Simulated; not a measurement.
Run report: Si2H8O, molecular dynamics (part 1 of 3)

The run: molecular dynamics of Si2H8O. Method and program: RKS PBE0-D4/6-31G*.

It belongs to a series of runs on one base structure; here: dynamics from the highest image of the converged band. Figures and captions count atoms from 1; the log counts them from 0 in places.

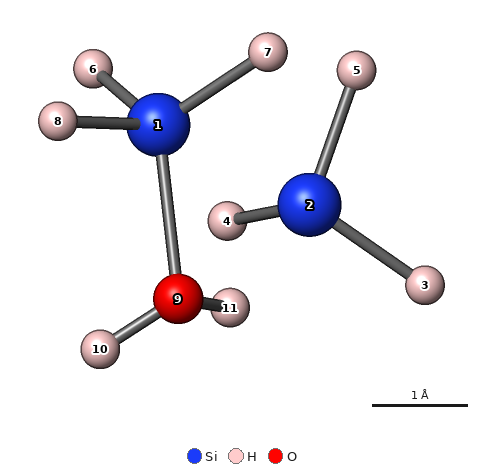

*The input geometry (ball-and-stick view, seen at a tilt; atoms are numbered from 1 in the order of the input).*

Bond lengths as drawn: H–O 0.98 to 1.07 Å, H–Si 1.48 to 1.50 Å and O–Si 1.87 Å.

The input
```yaml
crystal:
  periodic: [false, false, false]
  atoms:
    - { symbol: Si, position_ang: [-0.317711, 0.077313, -0.115298] }
    - { symbol: Si, position_ang: [-0.12736, 0.204749, 2.703164] }
    - { symbol: H, position_ang: [-0.94602, 0.678629, 3.871206] }
    - { symbol: H, position_ang: [0.64242, -0.98161, 3.209643] }
    - { symbol: H, position_ang: [0.906863, 1.273529, 2.501773] }
    - { symbol: H, position_ang: [0.985013, -0.579732, 0.174681] }
    - { symbol: H, position_ang: [-0.291952, 1.554475, -0.16039] }
    - { symbol: H, position_ang: [-0.635591, -0.392398, -1.505699] }
    - { symbol: O, position_ang: [-1.99636, -0.546031, 0.435867] }
    - { symbol: H, position_ang: [-2.228511, -1.456706, 0.165693] }
    - { symbol: H, position_ang: [-1.680391, -0.461919, 1.454658] }
basis:
  gaussian: { orbitals: "6-31G*" }
hamiltonian:
  xc: pbe0
  dispersion: d4
md:
  timestep: 0.5
  n_steps: 200
  ensemble: nve
  temperature: 100.0
  initial_velocities: maxwell_boltzmann
  seed: 7947
```

Launched with:
```bash
dft run input.yaml --threads 1 --pin off --max-ram 2048MiB --backend cpu --events-out ev --progress --plain --runs-dir out
```

The program's output
```
Engine: dft, aarch64-unknown-linux-gnu
Functional definition: PBE0
  parameter a = 0.25
  parameter kappa = 0.804
  parameter beta = 0.06672455060314922
  exchange = (1 - a)*pbe_x(kappa = kappa, mu = beta*pi^2/3) + a*exact_x
  correlation = pbe_c(beta = beta)
758 factors; integrals over basis functions are off by at most 7.5e-4 eV
mean field evaluation 1: about -17917.8572 eV, gradient 3.4e1 eV
mean field evaluation 2: about -17916.1976 eV, gradient 4.7e1 eV
mean field evaluation 4: about -17920.0091 eV, gradient 8.5e-1 eV
mean field evaluation 8: about -17920.0268 eV, gradient 1.1e-2 eV
mean field -17920.02677470 eV, -658.5488373398 hartree, gradient 8.5e-5 eV, S^2 0.000000; 0 other end points of the search recorded, 0 dependent functions left out
the calculation of the forces begins
reference -17920.02680399 eV, -658.5488384161 hartree; 22, 22 occupied and 47, 47 virtual orbitals, 758 factors
md step     0: t =     0.00 fs  T =   100.0 K  F+E_penalty+E_count = -17920.20361080 eV  E_kin = 0.116334 eV  conserved = -17920.08727680 eV  (22 SCF iters)
these checks for a lower state are left out or cut short: starts, cluster_reference, orbital_swaps, neighbouring_geometries, increment
758 factors; integrals over basis functions are off by at most 7.4e-4 eV
mean field evaluation 16: about -17920.0064 eV, gradient 2.6e-3 eV
mean field -17920.02146624 eV, -658.5486422576 hartree, gradient 7.9e-5 eV, S^2 0.000000; 0 other end points of the search recorded, 0 dependent functions left out
the calculation of the forces begins
reference -17920.02149552 eV, -658.5486433335 hartree; 22, 22 occupied and 47, 47 virtual orbitals, 758 factors
md step     1: t =     0.50 fs  T =    95.6 K  F+E_penalty+E_count = -17920.19847284 eV  E_kin = 0.111268 eV  conserved = -17920.08720533 eV  (25 SCF iters)
[... from here on the SCF iterations and repeated set-up lines of each step are left out, up to the last step ...]
md step     2: t =     1.00 fs  T =    84.1 K  F+E_penalty+E_count = -17920.18466859 eV  E_kin = 0.097800 eV  conserved = -17920.08686888 eV  (25 SCF iters)
md step     3: t =     1.50 fs  T =    69.8 K  F+E_penalty+E_count = -17920.16761335 eV  E_kin = 0.081201 eV  conserved = -17920.08641248 eV  (26 SCF iters)
md step     4: t =     2.00 fs  T =    58.7 K  F+E_penalty+E_count = -17920.15440680 eV  E_kin = 0.068311 eV  conserved = -17920.08609553 eV  (24 SCF iters)
md step     5: t =     2.50 fs  T =    54.9 K  F+E_penalty+E_count = -17920.14992863 eV  E_kin = 0.063823 eV  conserved = -17920.08610565 eV  (23 SCF iters)
md step     6: t =     3.00 fs  T =    58.2 K  F+E_penalty+E_count = -17920.15406846 eV  E_kin = 0.067667 eV  conserved = -17920.08640130 eV  (24 SCF iters)
md step     7: t =     3.50 fs  T =    65.0 K  F+E_penalty+E_count = -17920.16232448 eV  E_kin = 0.075566 eV  conserved = -17920.08675813 eV  (22 SCF iters)
md step     8: t =     4.00 fs  T =    70.6 K  F+E_penalty+E_count = -17920.16910391 eV  E_kin = 0.082138 eV  conserved = -17920.08696601 eV  (25 SCF iters)
md step     9: t =     4.50 fs  T =    72.2 K  F+E_penalty+E_count = -17920.17094253 eV  E_kin = 0.083984 eV  conserved = -17920.08695809 eV  (25 SCF iters)
md step    10: t =     5.00 fs  T =    69.5 K  F+E_penalty+E_count = -17920.16766519 eV  E_kin = 0.080870 eV  conserved = -17920.08679566 eV  (24 SCF iters)
md step    11: t =     5.50 fs  T =    64.5 K  F+E_penalty+E_count = -17920.16157226 eV  E_kin = 0.074986 eV  conserved = -17920.08658643 eV  (22 SCF iters)
md step    12: t =     6.00 fs  T =    59.7 K  F+E_penalty+E_count = -17920.15582414 eV  E_kin = 0.069405 eV  conserved = -17920.08641908 eV  (23 SCF iters)
md step    13: t =     6.50 fs  T =    57.3 K  F+E_penalty+E_count = -17920.15301472 eV  E_kin = 0.066670 eV  conserved = -17920.08634517 eV  (23 SCF iters)
md step    14: t =     7.00 fs  T =    58.4 K  F+E_penalty+E_count = -17920.15429789 eV  E_kin = 0.067914 eV  conserved = -17920.08638349 eV  (22 SCF iters)
md step    15: t =     7.50 fs  T =    62.3 K  F+E_penalty+E_count = -17920.15905318 eV  E_kin = 0.072526 eV  conserved = -17920.08652696 eV  (23 SCF iters)
md step    16: t =     8.00 fs  T =    67.3 K  F+E_penalty+E_count = -17920.16500835 eV  E_kin = 0.078267 eV  conserved = -17920.08674116 eV  (22 SCF iters)
md step    17: t =     8.50 fs  T =    70.4 K  F+E_penalty+E_count = -17920.16883565 eV  E_kin = 0.081879 eV  conserved = -17920.08695692 eV  (26 SCF iters)
md step    18: t =     9.00 fs  T =    69.0 K  F+E_penalty+E_count = -17920.16729979 eV  E_kin = 0.080228 eV  conserved = -17920.08707174 eV  (23 SCF iters)
md step    19: t =     9.50 fs  T =    61.8 K  F+E_penalty+E_count = -17920.15886881 eV  E_kin = 0.071885 eV  conserved = -17920.08698416 eV  (26 SCF iters)
md step    20: t =    10.00 fs  T =    50.3 K  F+E_penalty+E_count = -17920.14520803 eV  E_kin = 0.058540 eV  conserved = -17920.08666828 eV  (26 SCF iters)
md step    21: t =    10.50 fs  T =    38.8 K  F+E_penalty+E_count = -17920.13142298 eV  E_kin = 0.045176 eV  conserved = -17920.08624714 eV  (24 SCF iters)
md step    22: t =    11.00 fs  T =    32.8 K  F+E_penalty+E_count = -17920.12406722 eV  E_kin = 0.038103 eV  conserved = -17920.08596433 eV  (22 SCF iters)
md step    23: t =    11.50 fs  T =    35.6 K  F+E_penalty+E_count = -17920.12746180 eV  E_kin = 0.041447 eV  conserved = -17920.08601530 eV  (23 SCF iters)
md step    24: t =    12.00 fs  T =    46.8 K  F+E_penalty+E_count = -17920.14081849 eV  E_kin = 0.054442 eV  conserved = -17920.08637677 eV  (23 SCF iters)
md step    25: t =    12.50 fs  T =    61.7 K  F+E_penalty+E_count = -17920.15858791 eV  E_kin = 0.071763 eV  conserved = -17920.08682511 eV  (24 SCF iters)
md step    26: t =    13.00 fs  T =    74.5 K  F+E_penalty+E_count = -17920.17377419 eV  E_kin = 0.086652 eV  conserved = -17920.08712175 eV  (24 SCF iters)
md step    27: t =    13.50 fs  T =    81.1 K  F+E_penalty+E_count = -17920.18156739 eV  E_kin = 0.094402 eV  conserved = -17920.08716526 eV  (25 SCF iters)
md step    28: t =    14.00 fs  T =    80.8 K  F+E_penalty+E_count = -17920.18102192 eV  E_kin = 0.094023 eV  conserved = -17920.08699853 eV  (24 SCF iters)
md step    29: t =    14.50 fs  T =    75.5 K  F+E_penalty+E_count = -17920.17453464 eV  E_kin = 0.087803 eV  conserved = -17920.08673179 eV  (24 SCF iters)
md step    30: t =    15.00 fs  T =    68.5 K  F+E_penalty+E_count = -17920.16618899 eV  E_kin = 0.079715 eV  conserved = -17920.08647374 eV  (24 SCF iters)
md step    31: t =    15.50 fs  T =    63.4 K  F+E_penalty+E_count = -17920.16002628 eV  E_kin = 0.073724 eV  conserved = -17920.08630241 eV  (23 SCF iters)
md step    32: t =    16.00 fs  T =    62.3 K  F+E_penalty+E_count = -17920.15875708 eV  E_kin = 0.072495 eV  conserved = -17920.08626194 eV  (22 SCF iters)
md step    33: t =    16.50 fs  T =    65.9 K  F+E_penalty+E_count = -17920.16302592 eV  E_kin = 0.076663 eV  conserved = -17920.08636323 eV  (23 SCF iters)
md step    34: t =    17.00 fs  T =    72.8 K  F+E_penalty+E_count = -17920.17124634 eV  E_kin = 0.084667 eV  conserved = -17920.08657904 eV  (23 SCF iters)
md step    35: t =    17.50 fs  T =    80.2 K  F+E_penalty+E_count = -17920.18008206 eV  E_kin = 0.093246 eV  conserved = -17920.08683585 eV  (23 SCF iters)
md step    36: t =    18.00 fs  T =    84.8 K  F+E_penalty+E_count = -17920.18566598 eV  E_kin = 0.098649 eV  conserved = -17920.08701685 eV  (25 SCF iters)
md step    37: t =    18.50 fs  T =    84.6 K  F+E_penalty+E_count = -17920.18543887 eV  E_kin = 0.098439 eV  conserved = -17920.08700006 eV  (26 SCF iters)
md step    38: t =    19.00 fs  T =    80.1 K  F+E_penalty+E_count = -17920.17995559 eV  E_kin = 0.093213 eV  conserved = -17920.08674263 eV  (23 SCF iters)
md step    39: t =    19.50 fs  T =    74.8 K  F+E_penalty+E_count = -17920.17339758 eV  E_kin = 0.087037 eV  conserved = -17920.08636036 eV  (24 SCF iters)
md step    40: t =    20.00 fs  T =    73.6 K  F+E_penalty+E_count = -17920.17169394 eV  E_kin = 0.085593 eV  conserved = -17920.08610091 eV  (22 SCF iters)
md step    41: t =    20.50 fs  T =    79.6 K  F+E_penalty+E_count = -17920.17878411 eV  E_kin = 0.092618 eV  conserved = -17920.08616561 eV  (22 SCF iters)
md step    42: t =    21.00 fs  T =    92.1 K  F+E_penalty+E_count = -17920.19366174 eV  E_kin = 0.107135 eV  conserved = -17920.08652676 eV  (23 SCF iters)
md step    43: t =    21.50 fs  T =   106.4 K  F+E_penalty+E_count = -17920.21077906 eV  E_kin = 0.123828 eV  conserved = -17920.08695076 eV  (23 SCF iters)
md step    44: t =    22.00 fs  T =   117.2 K  F+E_penalty+E_count = -17920.22350098 eV  E_kin = 0.136304 eV  conserved = -17920.08719685 eV  (25 SCF iters)
md step    45: t =    22.50 fs  T =   120.9 K  F+E_penalty+E_count = -17920.22777107 eV  E_kin = 0.140596 eV  conserved = -17920.08717479 eV  (25 SCF iters)
md step    46: t =    23.00 fs  T =   117.5 K  F+E_penalty+E_count = -17920.22362998 eV  E_kin = 0.136685 eV  conserved = -17920.08694524 eV  (24 SCF iters)
md step    47: t =    23.50 fs  T =   109.9 K  F+E_penalty+E_count = -17920.21443197 eV  E_kin = 0.127800 eV  conserved = -17920.08663242 eV  (25 SCF iters)
md step    48: t =    24.00 fs  T =   102.0 K  F+E_penalty+E_count = -17920.20497575 eV  E_kin = 0.118626 eV  conserved = -17920.08635014 eV  (23 SCF iters)
md step    49: t =    24.50 fs  T =    97.6 K  F+E_penalty+E_count = -17920.19969308 eV  E_kin = 0.113520 eV  conserved = -17920.08617335 eV  (23 SCF iters)
md step    50: t =    25.00 fs  T =    99.1 K  F+E_penalty+E_count = -17920.20139690 eV  E_kin = 0.115257 eV  conserved = -17920.08614010 eV  (23 SCF iters)
md step    51: t =    25.50 fs  T =   106.9 K  F+E_penalty+E_count = -17920.21062857 eV  E_kin = 0.124371 eV  conserved = -17920.08625791 eV  (23 SCF iters)
md step    52: t =    26.00 fs  T =   119.5 K  F+E_penalty+E_count = -17920.22554513 eV  E_kin = 0.139046 eV  conserved = -17920.08649949 eV  (23 SCF iters)
md step    53: t =    26.50 fs  T =   133.8 K  F+E_penalty+E_count = -17920.24240766 eV  E_kin = 0.155617 eV  conserved = -17920.08679046 eV  (25 SCF iters)
md step    54: t =    27.00 fs  T =   146.0 K  F+E_penalty+E_count = -17920.25682063 eV  E_kin = 0.169813 eV  conserved = -17920.08700733 eV  (24 SCF iters)
md step    55: t =    27.50 fs  T =   153.6 K  F+E_penalty+E_count = -17920.26567634 eV  E_kin = 0.178659 eV  conserved = -17920.08701704 eV  (25 SCF iters)
md step    56: t =    28.00 fs  T =   156.8 K  F+E_penalty+E_count = -17920.26912702 eV  E_kin = 0.182357 eV  conserved = -17920.08677034 eV  (24 SCF iters)
md step    57: t =    28.50 fs  T =   158.8 K  F+E_penalty+E_count = -17920.27117492 eV  E_kin = 0.184782 eV  conserved = -17920.08639256 eV  (24 SCF iters)
md step    58: t =    29.00 fs  T =   164.6 K  F+E_penalty+E_count = -17920.27764950 eV  E_kin = 0.191501 eV  conserved = -17920.08614854 eV  (23 SCF iters)
md step    59: t =    29.50 fs  T =   177.1 K  F+E_penalty+E_count = -17920.29224153 eV  E_kin = 0.206003 eV  conserved = -17920.08623866 eV  (23 SCF iters)
md step    60: t =    30.00 fs  T =   195.1 K  F+E_penalty+E_count = -17920.31357576 eV  E_kin = 0.226966 eV  conserved = -17920.08660991 eV  (24 SCF iters)
md step    61: t =    30.50 fs  T =   214.0 K  F+E_penalty+E_count = -17920.33598689 eV  E_kin = 0.248983 eV  conserved = -17920.08700377 eV  (24 SCF iters)
md step    62: t =    31.00 fs  T =   228.8 K  F+E_penalty+E_count = -17920.35333393 eV  E_kin = 0.266153 eV  conserved = -17920.08718079 eV  (25 SCF iters)
md step    63: t =    31.50 fs  T =   236.9 K  F+E_penalty+E_count = -17920.36264680 eV  E_kin = 0.275571 eV  conserved = -17920.08707613 eV  (25 SCF iters)
md step    64: t =    32.00 fs  T =   239.4 K  F+E_penalty+E_count = -17920.36526826 eV  E_kin = 0.278489 eV  conserved = -17920.08677973 eV  (24 SCF iters)
md step    65: t =    32.50 fs  T =   240.0 K  F+E_penalty+E_count = -17920.36561512 eV  E_kin = 0.279179 eV  conserved = -17920.08643590 eV  (25 SCF iters)
md step    66: t =    33.00 fs  T =   243.1 K  F+E_penalty+E_count = -17920.36898428 eV  E_kin = 0.282818 eV  conserved = -17920.08616643 eV  (23 SCF iters)
md step    67: t =    33.50 fs  T =   252.3 K  F+E_penalty+E_count = -17920.37960429 eV  E_kin = 0.293560 eV  conserved = -17920.08604423 eV  (23 SCF iters)
md step    68: t =    34.00 fs  T =   269.3 K  F+E_penalty+E_count = -17920.39941480 eV  E_kin = 0.313318 eV  conserved = -17920.08609711 eV  (23 SCF iters)
md step    69: t =    34.50 fs  T =   293.4 K  F+E_penalty+E_count = -17920.42758761 eV  E_kin = 0.341274 eV  conserved = -17920.08631393 eV  (22 SCF iters)
md step    70: t =    35.00 fs  T =   321.5 K  F+E_penalty+E_count = -17920.46071337 eV  E_kin = 0.374069 eV  conserved = -17920.08664414 eV  (25 SCF iters)
md step    71: t =    35.50 fs  T =   349.6 K  F+E_penalty+E_count = -17920.49367195 eV  E_kin = 0.406685 eV  conserved = -17920.08698722 eV  (25 SCF iters)
md step    72: t =    36.00 fs  T =   373.1 K  F+E_penalty+E_count = -17920.52127833 eV  E_kin = 0.434079 eV  conserved = -17920.08719906 eV  (25 SCF iters, 3 dispersion substeps)
md step    73: t =    36.50 fs  T =   389.7 K  F+E_penalty+E_count = -17920.54053693 eV  E_kin = 0.453394 eV  conserved = -17920.08714261 eV  (25 SCF iters, 3 dispersion substeps)
md step    74: t =    37.00 fs  T =   400.4 K  F+E_penalty+E_count = -17920.55264810 eV  E_kin = 0.465853 eV  conserved = -17920.08679535 eV  (27 SCF iters, 3 dispersion substeps)
md step    75: t =    37.50 fs  T =   409.9 K  F+E_penalty+E_count = -17920.56317062 eV  E_kin = 0.476835 eV  conserved = -17920.08633585 eV  (26 SCF iters, 3 dispersion substeps)
md step    76: t =    38.00 fs  T =   423.9 K  F+E_penalty+E_count = -17920.57918926 eV  E_kin = 0.493114 eV  conserved = -17920.08607483 eV  (23 SCF iters, 3 dispersion substeps)
md step    77: t =    38.50 fs  T =   445.7 K  F+E_penalty+E_count = -17920.60469112 eV  E_kin = 0.518486 eV  conserved = -17920.08620499 eV  (24 SCF iters, 3 dispersion substeps)
md step    78: t =    39.00 fs  T =   473.8 K  F+E_penalty+E_count = -17920.63776032 eV  E_kin = 0.551143 eV  conserved = -17920.08661760 eV  (26 SCF iters, 3 dispersion substeps)
md step    79: t =    39.50 fs  T =   503.0 K  F+E_penalty+E_count = -17920.67215745 eV  E_kin = 0.585149 eV  conserved = -17920.08700841 eV  (26 SCF iters, 3 dispersion substeps)
md step    80: t =    40.00 fs  T =   528.4 K  F+E_penalty+E_count = -17920.70180373 eV  E_kin = 0.614661 eV  conserved = -17920.08714240 eV  (26 SCF iters, 3 dispersion substeps)
md step    81: t =    40.50 fs  T =   547.9 K  F+E_penalty+E_count = -17920.72440241 eV  E_kin = 0.637414 eV  conserved = -17920.08698866 eV  (24 SCF iters, 3 dispersion substeps)
md step    82: t =    41.00 fs  T =   563.4 K  F+E_penalty+E_count = -17920.74208560 eV  E_kin = 0.655419 eV  conserved = -17920.08666685 eV  (25 SCF iters, 3 dispersion substeps)
md step    83: t =    41.50 fs  T =   578.8 K  F+E_penalty+E_count = -17920.75970588 eV  E_kin = 0.673372 eV  conserved = -17920.08633367 eV  (25 SCF iters, 3 dispersion substeps)
md step    84: t =    42.00 fs  T =   598.6 K  F+E_penalty+E_count = -17920.78243445 eV  E_kin = 0.696327 eV  conserved = -17920.08610744 eV  (23 SCF iters, 3 dispersion substeps)
md step    85: t =    42.50 fs  T =   625.6 K  F+E_penalty+E_count = -17920.81383430 eV  E_kin = 0.727781 eV  conserved = -17920.08605336 eV  (23 SCF iters, 3 dispersion substeps)
md step    86: t =    43.00 fs  T =   660.7 K  F+E_penalty+E_count = -17920.85476239 eV  E_kin = 0.768574 eV  conserved = -17920.08618867 eV  (22 SCF iters, 3 dispersion substeps)
md step    87: t =    43.50 fs  T =   701.9 K  F+E_penalty+E_count = -17920.90307434 eV  E_kin = 0.816587 eV  conserved = -17920.08648710 eV  (25 SCF iters, 3 dispersion substeps)
md step    88: t =    44.00 fs  T =   745.5 K  F+E_penalty+E_count = -17920.95408807 eV  E_kin = 0.867217 eV  conserved = -17920.08687067 eV  (25 SCF iters, 3 dispersion substeps)
md step    89: t =    44.50 fs  T =   786.3 K  F+E_penalty+E_count = -17921.00189406 eV  E_kin = 0.914690 eV  conserved = -17920.08720372 eV  (24 SCF iters, 3 dispersion substeps)
md step    90: t =    45.00 fs  T =   820.2 K  F+E_penalty+E_count = -17921.04154406 eV  E_kin = 0.954227 eV  conserved = -17920.08731659 eV  (24 SCF iters, 3 dispersion substeps)
md step    91: t =    45.50 fs  T =   846.3 K  F+E_penalty+E_count = -17921.07164924 eV  E_kin = 0.984556 eV  conserved = -17920.08709279 eV  (24 SCF iters, 3 dispersion substeps)
```

The PBE0-D4/6-31G* dynamics run behind this (11 atoms in its input) needed 11 min of wall time on one thread of Arm Neoverse V1, with a peak memory of 0.13 GiB. The host was shared with other jobs. The program was a development build.
